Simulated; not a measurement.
# Formation energy of Ag_Na in NaCl

Ag on a Na site (Ag_Na) in NaCl (Fm3̄m), in a supercell of 64 atoms, by LDA. Formation energies are given with chemical potentials of the pure elements. For Na that is the Na-rich limit. Other conditions shift all charge states alike, by an amount that depends on the compounds of Ag too. Each straight piece belongs to one charge state, whose charge is the slope; dots mark the transition levels.

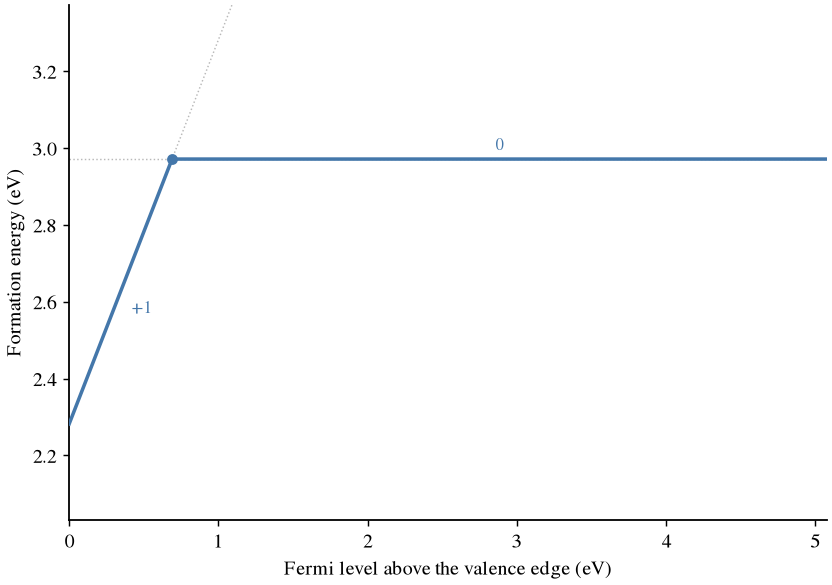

As the Fermi level rises through the gap, the lowest state goes +1 → 0. The transition level is ε(+1/0) = 0.69 eV, counted from the valence edge.

| charge state | formation energy at the valence edge (eV) | at the conduction edge (eV) |
| --- | --- | --- |
| +1 | 2.28 | 7.36 |
| 0 | 2.97 | 2.97 |

Charge states from +1 to 0 were run. Charged states carry corrections for the periodic images and the potential's zero, of up to 0.44 eV. LDA gives a gap of 5.07 eV, probably less than the measured one, and it can misplace deep levels by an eV or more. The chemical potential of Ag is that of the pure element; where a compound with the host's elements holds it more firmly, the true limit is lower, which raises all these energies alike and leaves the levels alone.

Unless a measurement is named, the values are calculated.

Measured cost of this study's runs, whether or not they are used above, all on 4 threads of Arm Neoverse V1, shared host:

| run | level | formula | atoms | charge | k-mesh | cutoff | runs | wall time |
| --- | --- | --- | --- | --- | --- | --- | --- | --- |
| relaxation of atoms | LDA | Na31AgCl32 | 64 | 0 | 1×1×1 | 420 eV | 1 | 32 s |
| relaxation of atoms | LDA, spin-polarised | Na31AgCl32 | 64 | +1 | 1×1×1 | 420 eV | 1 | 3.6 min |
| SCF | LDA | NaCl | 8 in the unit cell | 0 | 1×1×1 | 420 eV | 1 | 14 s |
| SCF | LDA | Na31AgCl32 | 64 | 0 | 1×1×1 | 420 eV | 2 | 13 to 16 s each |
| SCF and fields at the nuclei | LDA, spin-polarised | Na31AgCl32 | 64 | +1 | 1×1×1 | 420 eV | 1 | 48 s |
| SCF | LDA | NaCl | 64 | 0 | 1×1×1 | 420 eV | 1 | 15 s |
| SCF and bands | LDA | NaCl | 2 | 0 | 9×9×9 | 420 eV | 1 | 0.75 s |
| place-levels (post-processing) | LDA | Na31AgCl32 | 64 | 0 | – | – | 1 | 0.28 s |

Each time is that of one step. Some steps read the files of earlier runs, which need not all be listed here.
